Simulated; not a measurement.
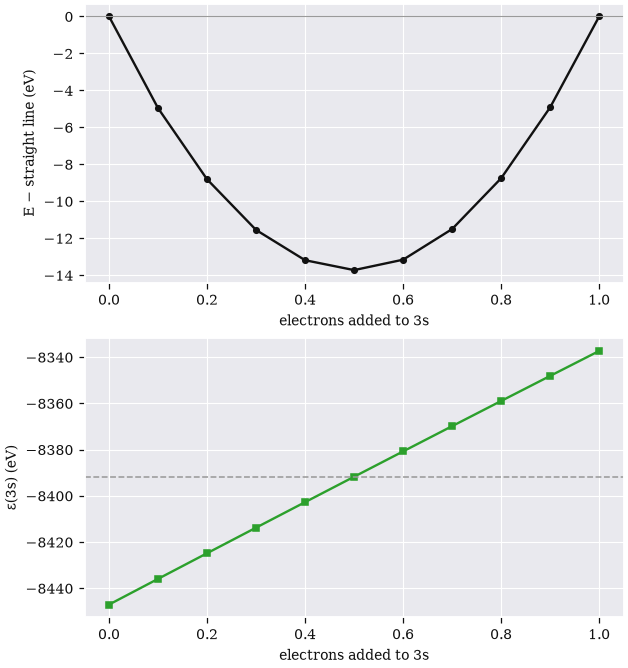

Computed with the in-house radial solver: Dirac Kohn-Sham, PBE, spin-unpolarised, spherical densities, finite nucleus. The occupation of the 3s shell is varied from Db⁺ ([Ne] 3s1 3p6 3d10 4s2 4p6 4d10 4f14 5s2 5p6 5d10 5f14 6s2 6p6 6d3 7s2 (open shells shared over both j by 2j + 1)) to Db ([Rn] 5f14 6d3 7s2 (open shells shared over both j by 2j + 1)), with spherical fractional occupations. The plot shows the total energy less the straight line between the end points, and the eigenvalue of 3s (the dashed line is minus the energy to take the whole electron out).

Describe the curve.

Answer. The curve is convex (below the straight line), with the largest deviation among the points computed, −13.72 eV, at 0.5. The end points differ by 8392 eV, the energy to take the electron out. The eigenvalue, which is the slope of the energy (Janak's theorem), moves from −8447 eV at 0 to −8337 eV at 1; for a straight line it would stay constant, and a parabola would sag by an eighth of this change, scaled to a whole electron, 13.72 eV. Convexity is the delocalisation error: fractional charges are too low in energy. The shell lies under occupied ones, so the straight line is a guide here rather than an exact condition.

Time and hardware: 11 timed runs behind this took 0.21 to 0.24 s of wall time each (median 0.22 s), on one thread (processor not recorded).
